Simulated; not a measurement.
## Run report: GdTl₃, molecular dynamics (part 1 of 6)

- system: GdTl₃ (disordered cell, 16 atoms in the cell)
- method: DFT PBE, scalar-relativistic, plane waves, PAW, spin-polarised

It belongs to a series of runs on one base structure; here: melt, thermostat set to 2760 K. Figures and captions count atoms from 1; the log counts them from 0 in places.

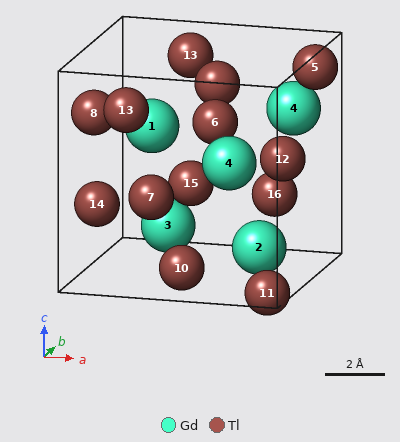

The input geometry (spheres-only view of the cell of the calculation, seen slightly off an axis; atoms are numbered from 1 in the order of the input). An atom can appear more than once, as a periodic image.

The input:
```yaml
crystal:
  lattice:
    - [7.8308146821, 0.0, 0.0]
    - [0.0, 7.8308146821, 0.0]
    - [0.0, 0.0, 7.8308146821]
  atoms:
    - { symbol: Gd, position: [0.2098578586, 0.7414051073, 0.5843858124], spin: 7.67 }
    - { symbol: Gd, position: [0.7796104553, 0.4690795465, 0.143243589], spin: 7.67 }
    - { symbol: Gd, position: [0.2865987884, 0.7313817569, 0.1427377668], spin: 7.67 }
    - { symbol: Gd, position: [0.7889001657, 0.9713994404, 0.649321074], spin: 7.67 }
    - { symbol: Tl, position: [0.9605952005, 0.7234289445, -0.0902008321] }
    - { symbol: Tl, position: [0.6272886282, 0.3033538778, 0.7412786837] }
    - { symbol: Tl, position: [0.4074420261, 0.0568970175, 0.4456263035] }
    - { symbol: Tl, position: [1.0701399969, 0.3141963001, 0.7406415853] }
    - { symbol: Tl, position: [0.5337459983, 0.6542563204, 0.8212921977] }
    - { symbol: Tl, position: [0.5068481583, 0.1935825405, 0.1005426679] }
    - { symbol: Tl, position: [0.9254131651, 0.0993439421, 0.0408353426] }
    - { symbol: Tl, position: [0.8577982334, 0.5679163894, 0.5261880363] }
    - { symbol: Tl, position: [0.3061872994, 1.0118525749, 0.8439529306] }
    - { symbol: Tl, position: [0.0935107048, 0.2830764218, 0.3361836676] }
    - { symbol: Tl, position: [0.464428434, 0.4810510979, 0.408053329] }
    - { symbol: Tl, position: [0.7327978292, 0.8672286698, 0.2836242575] }
basis:
  ecutwfc: 420
kpoints:
  mp_grid: { grid: [1, 1, 1] }
hamiltonian:
  xc: pbe
scf:
  occupations: { method: gaussian, width: 0.1 }
  lower_state_search: "off"
  convergence: { dr2_threshold: 1.0e-06 }
output:
  forces: true
  stress: true
  eigenvalues: true
  populations: true
magnetization:
  spin_polarized: true
md:
  timestep: 3.0
  n_steps: 240
  ensemble: nvt_langevin
  friction: 0.04
  temperature: 2760
  initial_velocities: maxwell_boltzmann
  seed: 394333
```

Run as:
```bash
dft run input.yaml --threads 8 --pin off --max-ram 14336MiB --backend cpu --events-out ev --progress --plain --runs-dir out
```

Log:
```
Warning: md: disabling space-group detection — thermal motion breaks the input geometry's symmetry, so no spatial operation reduces the k-mesh or symmetrises the density; time reversal is kept, so that k and −k are solved as one point where they differ and the mesh holds both, and exact exchange and, on two spinor components, a DFT+U term hold to it where the run has them: on two components no moment then forms, and a state that bears one, which a typed moment (crystal.atoms[].spin; refused beside efield: under a hybrid functional) reaches, can lie lower, under hf by electronvolts; crystal.symmetry.detect: false (a key that needs symmetry detection or time reversal refuses this as the deck is read) with time_reversal: false beside it drops time reversal too
Warning: scf.convergence.dr2_threshold = 1e-6 eV is looser than this run's default, which is 1e-7 eV or tighter. The error in the forces grows as the threshold's square root, so leave the key out unless less accurate forces are enough
Warning: output.stress: scf.convergence.dr2_threshold = 1e-6 eV is looser than the 1.6e-9 eV advised for a printed stress (1e-10 eV for each atom of the cell: 16). What an SCF threshold leaves in a stress goes as its square root, and in the free energy as the threshold itself, and one threshold admits the most on a small cell: of the crystals measured, under no hybrid functional and no lock of the moments, on runs that ended without the residual-converged pass, on stresses that held no estimate of that error, the worst erred by over 100 MPa in a component at 1e-7 eV an atom and by under 5 at 1e-10. Set scf.convergence.dr2_threshold to 1.6e-9 eV or tighter. The threshold is an SCF's pass mark: one that does not reach it within its budget of iterations ends unconverged, or closes short of it on a stop that the run arms, and scf.convergence.dr2_threshold's page says what that costs each kind of run
Gd: projections on atomic orbitals take those of the free atom [Kr 4d10] 4f7 5s2 5p6 5d1 6s2, of charge +0.00 (hamiltonian.pseudopotentials.projection_atoms); the dataset's partial waves leave at most 2.5e-4 of an orbital's norm unspanned inside its sphere
Engine: dft, aarch64-unknown-linux-gnu
Pseudopotentials: kind: paw
Pseudopotential: Gd, paw, valence charge 18, recommended cutoff 420 eV (normal), Gd.paw
Pseudopotential: Tl, paw, valence charge 13, recommended cutoff 420 eV (normal), Tl.paw
Functional definition: PBE
  parameter kappa = 0.804
  parameter beta = 0.06672455060314922
  exchange = pbe_x(kappa = kappa, mu = beta*pi^2/3)
  correlation = pbe_c(beta = beta)
Crystal: 16 atoms, lattice volume = 480.199 Å³
Basis set: ecut = 420 eV, 9435 PW (Γ), exchange–correlation on 108×108×108 points (8 copies of the dense FFT grid, shifted against one another)
Bands: 156, of which v1, the nominal top of the filled ones, is band 114 counted from 1 (113 counted from 0)
Symmetry: 1 space group operations
k-points: 1
Non-local potential: Gd, projectors of the file, l = 0: 3, l = 1: 2, l = 2: 2, l = 3: 3
Non-local potential: Tl, projectors of the file, l = 0: 2, l = 1: 2, l = 2: 2, l = 3: 1
PAW form: soft (Blöchl's): semilocal exchange-correlation on the pseudo side does not see the compensation charge
PAW one-centre angular grid: Gd, 590 points (default); XC on 64 Gauss nodes
PAW one-centre angular grid: Tl, 590 points (default); XC on 64 Gauss nodes
Initial density: superposition of atomic densities (chi_scale 0.1, normalization cell)
Starting moments: Σ|m| = 30.68 μB on 4 of 16 sites
Initial wavefunctions: pseudopotential atomic-orbital guess
Functional: x = pbe(κ = 0.804, μ = 0.2195149727645171), c = pbe(β = 0.06672455060314922)
SCF iter   1: F=—  HF=-174653.087929 eV  |F-HF|=—  |Δ(HF+E_count)|=         —  Δρ=1.41e-1 (↑1.15e-1 ↓1.41e-1)  dr2=7.07e0  dr2_m=7.13e1  M=31.433 μB ∫|m|=31.958 μB  β_m=1.00  ethr=3.10e-3  ⟨swp⟩=6.0  Hψ=1089  notcnv=0
preconditioner: auto → Kerker (q_TF=auto, 2.410 Å⁻¹)  [metal: Δε(μ)=0.082 eV  Ē_g=11.505 eV  σ=0.100 eV  W_gap=0.44  n_scr=122 (ndim 8)  ℏωp=25.1 eV  f_vac=0.001  D(μ)=9.71/eV (n_scr^D=56)]
spin=Collinear: Kerker preconditioning applied to the charge; magnetization (m = ρ↑ − ρ↓) channel mixes plain (no charge-response kernel on spin).
SCF iter   2: F=—  HF=-174642.244319 eV  |F-HF|=—  |Δ(HF+E_count)|=    1.08e1  Δρ=1.49e-1 (↑1.35e-2 ↓1.49e-1)  dr2=1.37e2  dr2_m=2.46e1  M=24.649 μB ∫|m|=25.103 μB  β_m=0.04  ethr=3.10e-3  ⟨swp⟩=2.5  Hψ=631  notcnv=0  defer=45
Mixer restart at iter 2: flushing history
SCF iter   3: F=—  HF=-174643.328078 eV  |F-HF|=—  |Δ(HF+E_count)|=    1.08e0  Δρ=8.02e-2 (↑1.20e-2 ↓8.02e-2)  dr2=4.40e1  dr2_m=7.05e0  M=25.982 μB ∫|m|=26.529 μB  β_m=0.04  ethr=3.10e-3  ⟨swp⟩=2.5  Hψ=443  notcnv=0  defer=49
Mixer restart at iter 3: flushing history
SCF iter   4: F=—  HF=-174644.313799 eV  |F-HF|=—  |Δ(HF+E_count)|=   9.86e-1  Δρ=8.52e-2 (↑1.02e-2 ↓8.52e-2)  dr2=5.31e1  dr2_m=7.93e0  M=27.180 μB ∫|m|=27.849 μB  β_m=0.06  ethr=3.10e-3  ⟨swp⟩=2.5  Hψ=408  notcnv=0  defer=45
Mixer restart at iter 4: flushing history
SCF iter   5: F=—  HF=-174646.535359 eV  |F-HF|=—  |Δ(HF+E_count)|=    2.22e0  Δρ=3.75e-2 (↑8.62e-3 ↓3.75e-2)  dr2=1.17e1  dr2_m=1.43e0  M=28.954 μB ∫|m|=29.522 μB  β_m=0.02  ethr=3.10e-3  ⟨swp⟩=2.5  Hψ=366  notcnv=0  defer=47
Mixer restart at iter 5: flushing history
SCF iter   6: F=—  HF=-174647.266128 eV  |F-HF|=—  |Δ(HF+E_count)|=   7.31e-1  Δρ=2.48e-2 (↑7.95e-3 ↓2.48e-2)  dr2=5.12e0  dr2_m=5.84e-1  M=29.915 μB ∫|m|=30.473 μB  β_m=0.02  ethr=3.10e-3  ⟨swp⟩=1.5  Hψ=335  notcnv=0  defer=47
Mixer restart at iter 6: flushing history
SCF iter   7: F=—  HF=-174647.866856 eV  |F-HF|=—  |Δ(HF+E_count)|=   6.01e-1  Δρ=2.41e-2 (↑7.80e-3 ↓2.41e-2)  dr2=4.82e0  dr2_m=5.62e-1  M=29.912 μB ∫|m|=30.467 μB  β_m=0.03  ethr=2.25e-3  ⟨swp⟩=1.5  Hψ=324  notcnv=0  defer=47
Mixer restart at iter 7: flushing history
SCF iter   8: F=—  HF=-174648.825324 eV  |F-HF|=—  |Δ(HF+E_count)|=   9.58e-1  Δρ=2.29e-2 (↑7.58e-3 ↓2.29e-2)  dr2=4.36e0  dr2_m=5.22e-1  M=29.891 μB ∫|m|=30.440 μB  β_m=0.06  ethr=2.11e-3  ⟨swp⟩=1.5  Hψ=282  notcnv=0  defer=47
Mixer restart at iter 8: flushing history
spin-set hold released at iteration 8 (site moments contracting): the magnetisation degrees of freedom join the quasi-Newton model from the next iteration; the mixer history was flushed
SCF iter   9: F=—  HF=-174650.391905 eV  |F-HF|=—  |Δ(HF+E_count)|=    1.57e0  Δρ=2.06e-2 (↑7.27e-3 ↓2.06e-2)  dr2=3.58e0  dr2_m=4.46e-1  M=29.839 μB ∫|m|=30.381 μB  β_m=0.30  ethr=1.91e-3  ⟨swp⟩=1.5  Hψ=282  notcnv=0  defer=47
SCF iter  10: F=—  HF=-174662.673741 eV  |F-HF|=—  |Δ(HF+E_count)|=    1.23e1  Δρ=8.58e-2 (↑5.71e-3 ↓8.58e-2)  dr2=4.81e1  dr2_m=8.06e0  M=27.135 μB ∫|m|=27.652 μB  β_m=0.37  ethr=1.57e-3  ⟨swp⟩=3.5  Hψ=605  notcnv=0  defer=45
SCF iter  11: F=—  HF=-174663.653366 eV  |F-HF|=—  |Δ(HF+E_count)|=   9.80e-1  Δρ=2.74e-2 (↑1.08e-2 ↓2.74e-2)  dr2=7.62e0  dr2_m=5.69e-1  M=28.528 μB ∫|m|=29.051 μB  β_m=0.32  ethr=1.57e-3  ⟨swp⟩=3.5  Hψ=657  notcnv=0  defer=47
SCF iter  12: F=—  HF=-174663.236019 eV  |F-HF|=—  |Δ(HF+E_count)|=   4.17e-1  Δρ=3.63e-2 (↑5.40e-3 ↓3.63e-2)  dr2=1.03e1  dr2_m=1.21e0  M=28.616 μB ∫|m|=29.138 μB  β_m=0.24  ethr=1.57e-3  ⟨swp⟩=3.5  Hψ=490  notcnv=0  defer=47
SCF iter  13: F=—  HF=-174662.884844 eV  |F-HF|=—  |Δ(HF+E_count)|=   3.51e-1  Δρ=2.03e-2 (↑3.88e-3 ↓2.03e-2)  dr2=3.06e0  dr2_m=3.44e-1  M=29.993 μB ∫|m|=30.437 μB  β_m=0.21  ethr=1.57e-3  ⟨swp⟩=3.0  Hψ=451  notcnv=0  defer=42
SCF iter  14: F=—  HF=-174662.676526 eV  |F-HF|=—  |Δ(HF+E_count)|=   2.08e-1  Δρ=1.63e-2 (↑2.72e-3 ↓1.63e-2)  dr2=2.00e0  dr2_m=2.41e-1  M=29.805 μB ∫|m|=30.250 μB  β_m=0.43  ethr=1.34e-3  ⟨swp⟩=4.0  Hψ=371  notcnv=0  defer=42
SCF iter  15: F=—  HF=-174662.444207 eV  |F-HF|=—  |Δ(HF+E_count)|=   2.32e-1  Δρ=2.00e-2 (↑1.50e-3 ↓2.00e-2)  dr2=2.69e0  dr2_m=4.50e-1  M=28.892 μB ∫|m|=29.387 μB  β_m=0.72  ethr=8.76e-4  ⟨swp⟩=2.0  Hψ=366  notcnv=0  defer=45
SCF iter  16: F=—  HF=-174662.619313 eV  |F-HF|=—  |Δ(HF+E_count)|=   1.75e-1  Δρ=5.30e-2 (↑2.41e-3 ↓5.30e-2)  dr2=1.91e1  dr2_m=3.03e0  M=27.956 μB ∫|m|=28.460 μB  β_m=0.40  ethr=8.76e-4  ⟨swp⟩=2.5  Hψ=335  notcnv=0  defer=43  recentre
SCF iter  17: F=—  HF=-174662.456045 eV  |F-HF|=—  |Δ(HF+E_count)|=   1.63e-1  Δρ=1.45e-2 (↑1.97e-3 ↓1.45e-2)  dr2=1.29e0  dr2_m=2.20e-1  M=29.903 μB ∫|m|=30.326 μB  β_m=0.26  ethr=8.76e-4  ⟨swp⟩=2.5  Hψ=312  notcnv=0  defer=43
SCF iter  18: F=—  HF=-174662.294139 eV  |F-HF|=—  |Δ(HF+E_count)|=   1.62e-1  Δρ=9.13e-3 (↑1.19e-3 ↓9.13e-3)  dr2=5.38e-1  dr2_m=8.94e-2  M=29.698 μB ∫|m|=30.120 μB  β_m=0.15  ethr=5.67e-4  ⟨swp⟩=2.5  Hψ=356  notcnv=0  defer=43
SCF iter  19: F=—  HF=-174662.245570 eV  |F-HF|=—  |Δ(HF+E_count)|=   4.86e-2  Δρ=9.23e-3 (↑8.68e-4 ↓9.23e-3)  dr2=6.96e-1  dr2_m=8.61e-2  M=29.342 μB ∫|m|=29.763 μB  β_m=0.27  ethr=2.36e-4  ⟨swp⟩=2.5  Hψ=537  notcnv=0  defer=43
SCF iter  20: F=—  HF=-174662.243863 eV  |F-HF|=—  |Δ(HF+E_count)|=   1.71e-3  Δρ=1.34e-2 (↑1.37e-3 ↓1.34e-2)  dr2=1.03e0  dr2_m=2.00e-1  M=28.785 μB ∫|m|=29.207 μB  β_m=0.52  ethr=2.36e-4  ⟨swp⟩=2.0  Hψ=339  notcnv=0  defer=43
SCF iter  21: F=—  HF=-174662.238660 eV  |F-HF|=—  |Δ(HF+E_count)|=   5.20e-3  Δρ=6.58e-3 (↑5.21e-4 ↓6.58e-3)  dr2=2.96e-1  dr2_m=4.51e-2  M=29.214 μB ∫|m|=29.631 μB  β_m=0.37  ethr=2.36e-4  ⟨swp⟩=2.0  Hψ=285  notcnv=0  defer=43
SCF iter  22: F=—  HF=-174662.226925 eV  |F-HF|=—  |Δ(HF+E_count)|=   1.17e-2  Δρ=5.25e-3 (↑4.11e-4 ↓5.25e-3)  dr2=1.81e-1  dr2_m=2.95e-2  M=29.262 μB ∫|m|=29.687 μB  β_m=0.31  ethr=1.30e-4  ⟨swp⟩=1.5  Hψ=324  notcnv=0  defer=43
SCF iter  23: F=—  HF=-174662.292677 eV  |F-HF|=—  |Δ(HF+E_count)|=   6.58e-2  Δρ=3.34e-2 (↑1.74e-3 ↓3.34e-2)  dr2=7.34e0  dr2_m=1.24e0  M=28.477 μB ∫|m|=28.921 μB  β_m=0.20  ethr=7.95e-5  ⟨swp⟩=2.0  Hψ=525  notcnv=0  defer=43  recentre
SCF iter  24: F=—  HF=-174662.221176 eV  |F-HF|=—  |Δ(HF+E_count)|=   7.15e-2  Δρ=8.55e-4 (↑3.71e-4 ↓8.55e-4)  dr2=8.69e-3  dr2_m=9.69e-4  M=29.404 μB ∫|m|=29.813 μB  β_m=0.35  ethr=7.95e-5  ⟨swp⟩=2.5  Hψ=400  notcnv=0  defer=42
SCF iter  25: F=—  HF=-174662.221522 eV  |F-HF|=—  |Δ(HF+E_count)|=   3.46e-4  Δρ=1.10e-3 (↑2.40e-4 ↓1.10e-3)  dr2=8.59e-3  dr2_m=1.41e-3  M=29.375 μB ∫|m|=29.786 μB  β_m=0.32  ethr=3.81e-6  ⟨swp⟩=2.0  Hψ=373  notcnv=0  defer=42
SCF iter  26: F=—  HF=-174662.283854 eV  |F-HF|=—  |Δ(HF+E_count)|=   6.23e-2  Δρ=2.96e-2 (↑1.62e-3 ↓2.96e-2)  dr2=5.69e0  dr2_m=9.63e-1  M=28.563 μB ∫|m|=29.006 μB  β_m=0.19  ethr=3.77e-6  ⟨swp⟩=2.0  Hψ=523  notcnv=0  defer=42  recentre
SCF iter  27: F=—  HF=-174662.223505 eV  |F-HF|=—  |Δ(HF+E_count)|=   6.03e-2  Δρ=3.18e-3 (↑2.13e-4 ↓3.18e-3)  dr2=7.05e-2  dr2_m=1.04e-2  M=29.272 μB ∫|m|=29.685 μB  β_m=0.19  ethr=3.77e-6  ⟨swp⟩=2.0  Hψ=567  notcnv=0  defer=42
SCF iter  28: F=—  HF=-174662.258822 eV  |F-HF|=—  |Δ(HF+E_count)|=   3.53e-2  Δρ=2.14e-2 (↑1.16e-3 ↓2.14e-2)  dr2=2.94e0  dr2_m=5.00e-1  M=28.798 μB ∫|m|=29.233 μB  β_m=0.30  ethr=3.77e-6  ⟨swp⟩=2.0  Hψ=506  notcnv=0  defer=42  recentre
SCF iter  29: F=—  HF=-174662.222487 eV  |F-HF|=—  |Δ(HF+E_count)|=   3.63e-2  Δρ=2.54e-3 (↑1.93e-4 ↓2.54e-3)  dr2=5.00e-2  dr2_m=6.72e-3  M=29.352 μB ∫|m|=29.760 μB  β_m=0.20  ethr=3.77e-6  ⟨swp⟩=2.0  Hψ=567  notcnv=0  defer=42
SCF iter  30: F=—  HF=-174662.221896 eV  |F-HF|=—  |Δ(HF+E_count)|=   5.91e-4  Δρ=1.68e-3 (↑1.13e-4 ↓1.68e-3)  dr2=1.95e-2  dr2_m=3.00e-3  M=29.319 μB ∫|m|=29.732 μB  β_m=0.20  ethr=3.77e-6  ⟨swp⟩=2.0  Hψ=316  notcnv=0  defer=42
SCF iter  31: F=—  HF=-174662.221591 eV  |F-HF|=—  |Δ(HF+E_count)|=   3.05e-4  Δρ=1.26e-3 (↑8.55e-5 ↓1.26e-3)  dr2=1.11e-2  dr2_m=1.74e-3  M=29.327 μB ∫|m|=29.738 μB  β_m=0.54  ethr=3.77e-6  ⟨swp⟩=1.0  Hψ=270  notcnv=0  defer=42
SCF iter  32: F=—  HF=-174662.221600 eV  |F-HF|=—  |Δ(HF+E_count)|=   8.77e-6  Δρ=1.39e-3 (↑8.31e-5 ↓1.39e-3)  dr2=1.39e-2  dr2_m=2.11e-3  M=29.376 μB ∫|m|=29.786 μB  β_m=0.38  ethr=3.77e-6  ⟨swp⟩=1.0  Hψ=270  notcnv=0  defer=42
SCF iter  33: F=—  HF=-174662.221987 eV  |F-HF|=—  |Δ(HF+E_count)|=   3.88e-4  Δρ=1.49e-3 (↑1.59e-4 ↓1.49e-3)  dr2=1.30e-2  dr2_m=2.47e-3  M=29.290 μB ∫|m|=29.703 μB  β_m=0.20  ethr=3.77e-6  ⟨swp⟩=1.5  Hψ=298  notcnv=0  defer=42
SCF iter  34: F=—  HF=-174662.221741 eV  |F-HF|=—  |Δ(HF+E_count)|=   2.46e-4  Δρ=1.15e-3 (↑6.96e-5 ↓1.15e-3)  dr2=8.85e-3  dr2_m=1.42e-3  M=29.335 μB ∫|m|=29.745 μB  β_m=0.23  ethr=3.77e-6  ⟨swp⟩=1.5  Hψ=278  notcnv=0  defer=42
SCF iter  35: F=—  HF=-174662.221544 eV  |F-HF|=—  |Δ(HF+E_count)|=   1.97e-4  Δρ=4.71e-4 (↑5.25e-5 ↓4.71e-4)  dr2=1.46e-3  dr2_m=2.26e-4  M=29.346 μB ∫|m|=29.757 μB  β_m=0.41  ethr=3.77e-6  ⟨swp⟩=1.0  Hψ=270  notcnv=0  defer=42
SCF iter  36: F=—  HF=-174662.221556 eV  |F-HF|=—  |Δ(HF+E_count)|=   1.22e-5  Δρ=2.88e-4 (↑4.89e-5 ↓2.88e-4)  dr2=5.27e-4  dr2_m=8.40e-5  M=29.375 μB ∫|m|=29.784 μB  β_m=0.40  ethr=6.43e-7  ⟨swp⟩=1.5  Hψ=274  notcnv=0  defer=42
SCF iter  37: F=—  HF=-174662.222292 eV  |F-HF|=—  |Δ(HF+E_count)|=   7.36e-4  Δρ=1.74e-4 (↑1.74e-5 ↓1.74e-4)  dr2=2.39e-4  dr2_m=3.23e-5  M=29.362 μB ∫|m|=29.772 μB  β_m=0.36  ethr=2.31e-7  ⟨swp⟩=1.5  Hψ=313  notcnv=0  defer=42
SCF iter  38: F=—  HF=-174662.222290 eV  |F-HF|=—  |Δ(HF+E_count)|=   2.10e-6  Δρ=1.59e-4 (↑1.41e-5 ↓1.59e-4)  dr2=1.85e-4  dr2_m=2.74e-5  M=29.359 μB ∫|m|=29.769 μB  β_m=0.29  ethr=1.05e-7  ⟨swp⟩=1.0  Hψ=270  notcnv=0  defer=42
SCF iter  39: F=—  HF=-174662.222289 eV  |F-HF|=—  |Δ(HF+E_count)|=   1.61e-6  Δρ=6.13e-5 (↑1.12e-5 ↓6.13e-5)  dr2=3.28e-5  dr2_m=3.90e-6  M=29.358 μB ∫|m|=29.768 μB  β_m=0.25  ethr=8.10e-8  ⟨swp⟩=1.0  Hψ=270  notcnv=0  defer=42
SCF iter  40: F=—  HF=-174662.222288 eV  |F-HF|=—  |Δ(HF+E_count)|=   2.84e-7  Δρ=2.79e-5 (↑6.97e-6 ↓2.79e-5)  dr2=9.08e-6  dr2_m=8.25e-7  M=29.362 μB ∫|m|=29.771 μB  β_m=0.26  ethr=1.44e-8  ⟨swp⟩=1.5  Hψ=271  notcnv=0  defer=42
SCF iter  41: F=—  HF=-174662.222289 eV  |F-HF|=—  |Δ(HF+E_count)|=   6.20e-7  Δρ=5.77e-5 (↑4.47e-6 ↓5.77e-5)  dr2=2.44e-5  dr2_m=3.60e-6  M=29.362 μB ∫|m|=29.771 μB  β_m=0.21  ethr=3.98e-9  ⟨swp⟩=2.0  Hψ=298  notcnv=0  defer=42  recentre
```

The PBE dynamics run behind this (16 atoms in its input) took 15 min (wall time) on 8 threads of Arm Neoverse V1, with a peak memory of 0.83 GiB. The host was shared with other jobs. The program was a development build.
